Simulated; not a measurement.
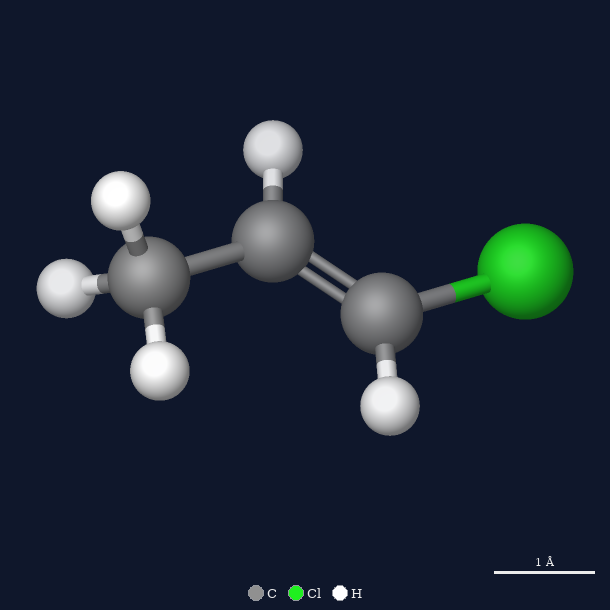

The picture shows the input geometry.

Input file:

```yaml
crystal:
  periodic: [false, false, false]
  atoms:
    - {symbol: C, position_ang: [0.174307, 1.081582, -0.482044]}
    - {symbol: C, position_ang: [0.079588, -0.394830, -0.311091]}
    - {symbol: C, position_ang: [-0.271648, -0.974000, 0.824984]}
    - {symbol: Cl, position_ang: [-0.382490, -2.682047, 1.023468]}
    - {symbol: H, position_ang: [-0.499607, 1.426657, -1.272036]}
    - {symbol: H, position_ang: [-0.079542, 1.610792, 0.438044]}
    - {symbol: H, position_ang: [1.185942, 1.375677, -0.777716]}
    - {symbol: H, position_ang: [0.312200, -1.020372, -1.168275]}
    - {symbol: H, position_ang: [-0.518751, -0.423449, 1.724656]}
basis:
  gaussian: {orbitals: "6-31G*"}
hamiltonian: {xc: {name: r2SCAN}, dispersion: d3bj}
md: {timestep: 0.5 fs, n_steps: 20, ensemble: nvt_nose_hoover, temperature: 500, initial_velocities: maxwell_boltzmann, seed: 951}
```

Command:

```sh
dft run in.yaml --threads 4 --pin off --events-out ev --progress --plain --max-ram 10444MiB
```

Output (its end):

```
mean field -15711.12213229 eV, -577.3730889806 hartree, gradient 1.1e-5 eV, S^2 0.000000; 1 other end points of the search recorded, 0 dependent functions left out
the calculation of the forces begins
reference -15711.12213906 eV, -577.3730892293 hartree; 20, 20 occupied and 54, 54 virtual orbitals, 944 factors
md step    20: t =    10.00 fs  T =   366.4 K  F+E_penalty+E_count = -15711.16825557 eV  E_kin = 0.331563 eV  conserved = -15710.83741435 eV  (47 SCF iters)
Total energy: -15711.16826234 eV, -577.3747842286 hartree
Atom 0 at     0.228331     1.125238    -0.468907 Å, force     0.292059    -0.213993     0.074036 eV/Å
Atom 1 at     0.010782    -0.363933    -0.339606 Å, force     0.069362    -0.089160     0.349924 eV/Å
Atom 2 at    -0.340534    -1.012306     0.778391 Å, force     0.277589     1.131492    -0.054716 eV/Å
Atom 3 at    -0.360283    -2.697356     1.048467 Å, force    -0.120178    -0.920479    -0.321600 eV/Å
Atom 4 at    -0.353477     1.469914    -1.328524 Å, force    -0.189577     0.387994     0.081788 eV/Å
Atom 5 at     0.043460     1.749630     0.434928 Å, force    -0.187585    -0.573519    -0.465416 eV/Å
Atom 6 at     1.285874     1.289984    -0.754097 Å, force    -0.195567    -0.026053     0.097092 eV/Å
Atom 7 at     0.217733    -0.933027    -1.243785 Å, force     0.092113    -0.132013    -0.031448 eV/Å
Atom 8 at    -0.577385    -0.500719     1.695406 Å, force    -0.038217     0.435730     0.270340 eV/Å
Dipole moment:     0.065629     0.388657    -0.119746 e Å
```

Self-consistency was reached.

Timing: the run behind this (9 atoms in its input) took 24 s on 4 threads of Intel Xeon Platinum 8488C. The host was shared, so the time is rough. The program was a development build.
